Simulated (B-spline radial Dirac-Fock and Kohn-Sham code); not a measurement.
Neutral No, configuration [Rn] 5f14 6d1 7s1, which is not the ground configuration. Level of theory: Thomson × f² and Klein–Nishina × S on Dirac–Fock densities, without anomalous dispersion; calculated with a radial B-spline solver.

Predict the main features of the following plot. Coherent and incoherent photon scattering cross sections against photon energy, computed at the marked points and joined by straight lines.

Coherent scattering falls from 6660 b at 1.00 keV to 2.04 b at 1.00 MeV. Incoherent scattering is largest at 50.0 keV among the points computed (38.7 b), and it overtakes the coherent part between 200 keV and 1.00 MeV.

Here it is:

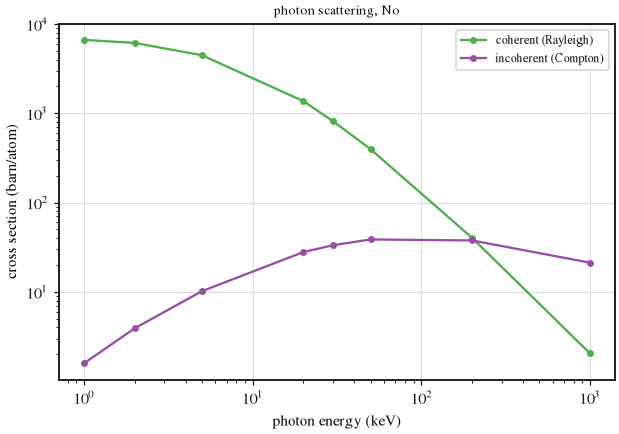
